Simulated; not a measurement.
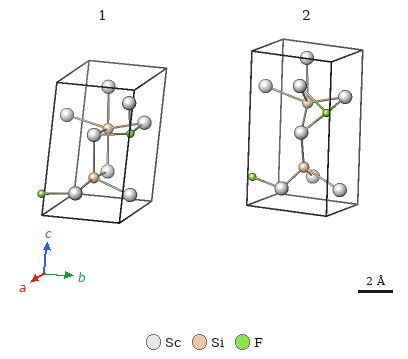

Two geometries of solid Sc3SiF (a generated structure, set up in P1) (coarse preliminary run), drawn at one scale. One is the start of a relaxation, the other its converged end. The picture is a ball-and-stick view of the cell of the calculation, seen slightly off an axis.

Theory: DFT PBE, scalar-relativistic, plane waves, PAW. Set-up: plane-wave cutoff 420 eV; k-point mesh 4 × 4 × 2; occupations gaussian; smearing width 0.1 eV; no spin polarisation; cell and atoms relaxed; force threshold 0.04 eV/Å; at most 70 steps.

Question: Which of the two is the end point?

Answer: Structure 1 is the relaxed one. The atom that moves furthest relative to the cell is a Sc atom (1.91 Å roughly along [1 3 1]). By element the largest moves are Sc 1.91 Å, Si 0.85 Å, F 0.60 Å. The drawn cell changes as follows: a 4.935 → 5.353 Å (+8.5 %), b 5.133 → 5.035 Å (−1.9 %), c 9.382 → 8.114 Å (−13.5 %), α 94.1° → 90.4°, β 94.9° → 109.4°, γ 92.9° → 90.2°; the volume changes by −12.5 %. Some distances before and after: Sc–Si 4.978 → 2.669 Å, F–Sc 4.031 → 2.120 Å, Sc–Sc 5.059 → 3.381 Å, Sc–Si 3.091 → 4.764 Å. New bonds form: F–Sc (3.83 → 2.75 Å), F–Sc (4.03 → 2.12 Å), Sc–Si (4.98 → 2.67 Å). Bonds break: Sc–Si (2.78 → 4.35 Å), Sc–Si (3.09 → 4.76 Å). Bond angles that change, for instance: Si–Sc–Si 143.1° → 82.4°, Sc–Si–Sc 115.4° → 165.5°, Si–Sc–Si 115.4° → 165.5°. The space group stays P1 (No. 1). The energy falls by 278 meV per atom in 21 accepted moves (24 points after the start). Largest force component: 0.27 eV/Å at the start, 0.034 eV/Å at the end. Pressure: 0.08 GPa at the start and 0.07 GPa at the end. The line search rejected the trial step at point 18 of the run. At 2 points the geometry stayed and the basis and grid were re-selected for the new cell (energy shift of 3.0 meV per atom at most each time).

The PBE cell relaxation behind this (10 atoms in its input) took 11 min on one thread of Intel Xeon at 2.7 GHz, with a peak memory of 0.56 GiB. The command was `dft run input.yaml --threads 1 --pin off --max-ram 2560MiB --backend cpu --events-out ev --progress --plain --runs-dir out`. The host was shared, so the time is rough. The program was a development build.
